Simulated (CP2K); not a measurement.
**PBE/cc-pVDZ run of C4H10O (2-methyl-1-propanol)**

Aim: the energy change on altering one bond length of C4H10O (2-methyl-1-propanol) at PBE/cc-pVDZ, from 2 runs. 

The results are computed with CP2K 2026.2.

## (1) The structure to begin with

C4H10O: 15 atoms, total charge 0, spin state singlet. SMILES: `CC(C)CO`. The shape is that of a PBE0-D4/def2-TZVP optimisation. This is one conformer, not always the lowest.

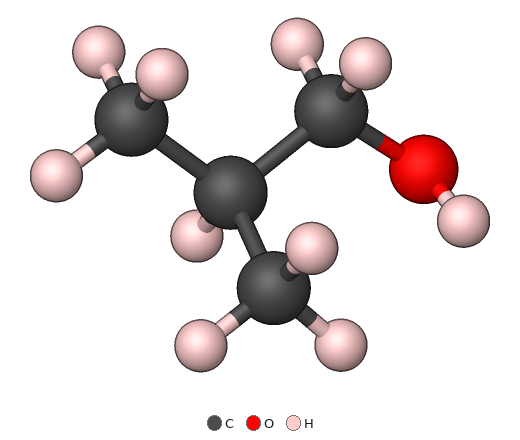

Viewed from a chosen angle; carbon dark grey, oxygen red, hydrogen pink.

## (2) A single-point energy at PBE/cc-pVDZ

Input file run.inp:

```
&force_eval
  method QUICKSTEP
  &dft
    basis_set_file_name ./cc_pvdz.basis
    potential_file_name POTENTIAL
    charge 0
    multiplicity 1
    &qs
      method GAPW
      eps_default 1.0E-10
    &end qs
    ! plane-wave cutoff in Ry
    &mgrid
      cutoff 280
      rel_cutoff 50
      ngrids 4
    &end mgrid
    ! cluster boundary conditions
    &poisson
      periodic NONE
      poisson_solver MULTIPOLE
    &end poisson
    ! SCF settings
    &scf
      scf_guess ATOMIC
      eps_scf 1.0E-07
      max_scf 100
      added_mos 3
      &diagonalization
        algorithm STANDARD
      &end diagonalization
      &mixing
        method DIRECT_P_MIXING
        alpha 0.4
      &end mixing
    &end scf
    &xc
      &xc_functional
        &gga_x_pbe
        &end gga_x_pbe
        &gga_c_pbe
        &end gga_c_pbe
      &end xc_functional
    &end xc
    ! extra output
    &print
      &moments
        periodic F
        reference COM
        max_moment 1
      &end moments
      &mo ON
        energies T
        occupation_numbers T
        ndigits 6
        &each
          qs_scf 0
        &end each
        add_last NUMERIC
      &end mo
      &lowdin ON
      &end lowdin
      &hirshfeld OFF
      &end hirshfeld
      &mo_molden ON
        ndigits 8
      &end mo_molden
    &end print
  &end dft
  ! atoms, cell and kinds
  &subsys
    &cell
      abc [angstrom] 10.6 10.9 10.8
      periodic NONE
    &end cell
    &coord
      UNIT bohr
      C     -1.6901710    -0.1759335     2.0809664
      C      0.6513886     0.2331922     0.4646837
      C      2.1331228    -2.2090898     0.1489104
      C     -0.0232436     1.2988088    -2.1210286
      O     -1.2237866     3.6779740    -2.0376917
      H     -2.7062768     1.5890707     2.4299988
      H     -1.1927951    -0.9580911     3.9259060
      H     -2.9903026    -1.5049779     1.1701184
      H      1.8593015     1.6319675     1.4033106
      H      3.8389786    -1.9190169    -0.9794451
      H      0.9890827    -3.6501950    -0.7968975
      H      2.7079775    -2.9736730     1.9781653
      H      1.7003756     1.5805669    -3.2244397
      H     -1.1890157    -0.0867384    -3.1484727
      H     -2.8646358     3.4659467    -1.2940845
    &end coord
    &topology
      &center_coordinates
      &end center_coordinates
    &end topology
    &kind C
      basis_set cc-pVDZ
      potential ALL
      lebedev_grid 194
      radial_grid 100
    &end kind
    &kind O
      basis_set cc-pVDZ
      potential ALL
      lebedev_grid 194
      radial_grid 100
    &end kind
    &kind H
      basis_set cc-pVDZ
      potential ALL
      lebedev_grid 194
      radial_grid 100
    &end kind
  &end subsys
&end force_eval

&global
  project run
  run_type ENERGY
  print_level MEDIUM
&end global
```

The run is started by

```bash
$ OMP_NUM_THREADS=1 cp2k.psmp -i run.inp > run.out 2>&1
```

The log of the run:

```text
CP2K| version string:                                       CP2K version 2026.2
[...]
 GLOBAL| Method name                                                        CP2K
[...]
 GLOBAL| Run type                                                         ENERGY
[...]
 DFT| Spin restricted Kohn-Sham (RKS) calculation                            RKS
 DFT| Multiplicity                                                             1
[...]
 DFT| Charge                                                                   0
[...]
 FUNCTIONAL| GGA_X_PBE:
[...]
 FUNCTIONAL| GGA_C_PBE:
[...]
 QS| Method:                                                                GAPW
[...]
 QS| Density cutoff [a.u.]:                                                140.0
[...]
 QS| Relative density cutoff [a.u.]:                                        25.0
[...]
                             - Atoms:                                         15
[...]
                             - Spherical basis functions:                    120
[...]
 Number of electrons:                                                         42
[...]
     1 P_Mix/Diag. 0.40E+00    2.3     0.99032832      -234.0782804037 -2.34E+02
[...]
    16 DIIS/Diag.  0.18E-07    2.5     0.00000003      -233.3572486310 -4.83E-13
  *** SCF run converged in    16 steps ***
[...]
  Overlap energy of the core charge distribution:               0.00000725448253
  Self energy of the core charge distribution:               -203.46584629276731
  Core Hamiltonian energy:                                    -30.48941440109830
  Hartree energy:                                              73.90158786010109
  Exchange-correlation energy:                                -14.65030566279991
[...]
                     Mulliken Population Analysis
 #  Atom  Element  Kind  Atomic population                           Net charge
       1     C        1          6.011998                             -0.011998
       2     C        1          6.170701                             -0.170701
       3     C        1          6.003231                             -0.003231
       4     C        1          5.844292                              0.155708
       5     O        2          8.234930                             -0.234930
       6     H        3          0.988121                              0.011879
       7     H        3          0.973752                              0.026248
       8     H        3          0.979184                              0.020816
       9     H        3          0.997175                              0.002825
      10     H        3          0.978505                              0.021495
      11     H        3          0.978502                              0.021498
      12     H        3          0.978710                              0.021290
[...]
  Dipole moment [Debye]
    X= -0.5596486E+00 Y= -0.1076896E+01 Z=  0.6574570E+00  Total=      1.3802755
 ENERGY| Total FORCE_EVAL ( QS ) energy [hartree]           -233.357248630986589
[...]
```

Wall time 44 s (1 thread of Intel Xeon Platinum 8259CL at 2.50GHz (Skylake/Cascade Lake), shared host); peak memory 0.76 GiB.

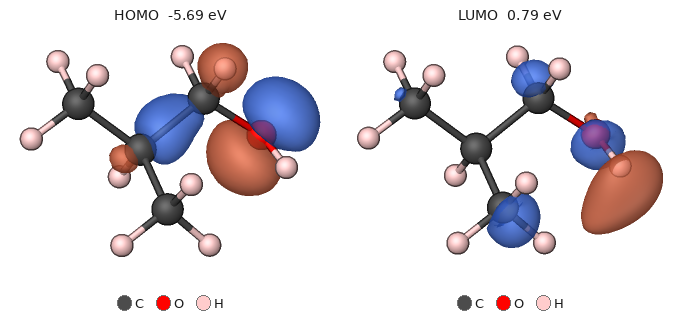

Frontier orbitals of this run, surfaces at ±0.2 Å^-3/2.

## (3) The distorted shape, same level

Input file molecule.xyz:

```xyz
15

C     -1.661455    -0.981358     0.505148
C     -0.422355    -0.764858    -0.350152
C      0.361745    -2.057258    -0.517252
C     -0.779355    -0.200958    -1.718452
O     -1.414655     1.058042    -1.674352
H     -2.199155    -0.047358     0.689848
H     -1.398255    -1.395258     1.481448
H     -2.349455    -1.684658     0.023148
H      0.983900     0.863600     0.742600
H      1.264445    -1.903758    -1.114352
H     -0.243655    -2.819858    -1.017752
H      0.665945    -2.461858     0.450748
H      0.132745    -0.051858    -2.302352
H     -1.396255    -0.934158    -2.262152
H     -2.282955     0.945842    -1.280852
```

Input file gas.inp:

```
&GLOBAL
   PROJECT gas
   RUN_TYPE ENERGY
   PRINT_LEVEL MEDIUM
&END GLOBAL

&FORCE_EVAL
   METHOD Quickstep
   &DFT
      BASIS_SET_FILE_NAME ./cc_pvdz.basis
      POTENTIAL_FILE_NAME POTENTIAL
      &QS
         METHOD GAPW
         EPS_DEFAULT 1.0E-10
      &END QS
      &MGRID
         CUTOFF 280
         REL_CUTOFF 50
         NGRIDS 4
      &END MGRID
      &POISSON
         PERIODIC NONE
         POISSON_SOLVER MULTIPOLE
      &END POISSON
      &SCF
         SCF_GUESS ATOMIC
         EPS_SCF 1.0E-07
         MAX_SCF 80
         ADDED_MOS 5
         &DIAGONALIZATION
            ALGORITHM STANDARD
         &END DIAGONALIZATION
         &MIXING
            METHOD BROYDEN_MIXING
            ALPHA 0.4
            NBUFFER 4
         &END MIXING
      &END SCF
      &XC
         &XC_FUNCTIONAL
            &GGA_X_PBE
            &END GGA_X_PBE
            &GGA_C_PBE
            &END GGA_C_PBE
         &END XC_FUNCTIONAL
      &END XC
      &PRINT
         &MOMENTS
            PERIODIC F
            REFERENCE COM
            MAX_MOMENT 1
         &END MOMENTS
         &MO ON
            ENERGIES T
            OCCUPATION_NUMBERS T
            NDIGITS 6
            &EACH
               QS_SCF 0
            &END EACH
            ADD_LAST NUMERIC
         &END MO
         &LOWDIN ON
         &END LOWDIN
         &HIRSHFELD OFF
         &END HIRSHFELD
      &END PRINT
   &END DFT
   &SUBSYS
      &CELL
         ABC 10.6 10.9 10.8
         PERIODIC NONE
      &END CELL
      &TOPOLOGY
         COORD_FILE_NAME molecule.xyz
         COORD_FILE_FORMAT XYZ
         &CENTER_COORDINATES
         &END CENTER_COORDINATES
      &END TOPOLOGY
      &KIND C
         BASIS_SET cc-pVDZ
         POTENTIAL ALL
         LEBEDEV_GRID 194
         RADIAL_GRID 100
      &END KIND
      &KIND O
         BASIS_SET cc-pVDZ
         POTENTIAL ALL
         LEBEDEV_GRID 194
         RADIAL_GRID 100
      &END KIND
      &KIND H
         BASIS_SET cc-pVDZ
         POTENTIAL ALL
         LEBEDEV_GRID 194
         RADIAL_GRID 100
      &END KIND
   &END SUBSYS
&END FORCE_EVAL
```

The run is started by

```bash
$ OMP_NUM_THREADS=1 cp2k.psmp -i gas.inp > gas.out 2>&1
```

The log of the run (excerpt; [...] marks lines left out):

```text
CP2K| version string:                                       CP2K version 2026.2
[...]
 GLOBAL| Method name                                                        CP2K
[...]
 GLOBAL| Run type                                                         ENERGY
[...]
 DFT| Spin restricted Kohn-Sham (RKS) calculation                            RKS
 DFT| Multiplicity                                                             1
[...]
 DFT| Charge                                                                   0
[...]
 FUNCTIONAL| GGA_X_PBE:
[...]
 FUNCTIONAL| GGA_C_PBE:
[...]
 QS| Method:                                                                GAPW
[...]
 QS| Density cutoff [a.u.]:                                                140.0
[...]
 QS| Relative density cutoff [a.u.]:                                        25.0
[...]
                             - Atoms:                                         15
[...]
                             - Spherical basis functions:                    120
[...]
 Number of electrons:                                                         42
[...]
     1 NoMix/Diag. 0.40E+00    2.4     0.98903189      -233.8516025672 -2.34E+02
[...]
    30 Broy./Diag. 0.40E+00    2.7     0.00000008      -233.2070094617  5.70E-07
  *** SCF run converged in    30 steps ***
[...]
  Overlap energy of the core charge distribution:               0.00000652052977
  Self energy of the core charge distribution:               -203.46584629276731
  Core Hamiltonian energy:                                    -30.88765685912502
  Hartree energy:                                              74.27522701354731
  Exchange-correlation energy:                                -14.45118453847606
[...]
                     Mulliken Population Analysis
 #  Atom  Element  Kind  Atomic population                           Net charge
       1     C        1          6.004826                             -0.004826
       2     C        1          6.207683                             -0.207683
       3     C        1          5.993232                              0.006768
       4     C        1          5.829262                              0.170738
       5     O        2          8.222627                             -0.222627
[...]
  Dipole moment [Debye]
    X= -0.1956289E+01 Y= -0.2663893E+01 Z= -0.4262294E+00  Total=      3.3324262
 ENERGY| Total FORCE_EVAL ( QS ) energy [hartree]           -233.207009461700920
[...]
```

Run time: 84 s. Hardware: 1 thread of Intel Xeon Platinum 8259CL at 2.50GHz (Skylake/Cascade Lake), shared host; peak memory 1.1 GiB.

## (4) What came out

At PBE/cc-pVDZ:

| quantity | value |
| --- | --- |
| first shape: total energy | -233.35725 Eh |
| first shape: dipole moment | 1.38 D |
| first shape: HOMO energy | -5.69 eV |
| first shape: LUMO energy | 0.79 eV |
| first shape: HOMO–LUMO gap | 6.48 eV |
| distorted shape: total energy | -233.20701 Eh |
| distorted shape: dipole moment | 3.33 D |
| distorted shape: HOMO energy | -5.45 eV |
| distorted shape: LUMO energy | -3.23 eV |
| distorted shape: HOMO–LUMO gap | 2.22 eV |
| energy change with the C2–H9 bond stretched from 1.097 to 2.413 Å | 4.088 eV |

In words: One bond (distorted shape) is far stretched, which a spin-restricted single reference describes badly; a broken-symmetry solution may lie lower. With the C2–H9 bond stretched from 1.097 to 2.413 Å the energy rises by 4.09 eV (94 kcal/mol). The first shape isn't relaxed at this level, so the change isn't measured from a minimum. A restricted reference can't describe the breaking bond well at this length.
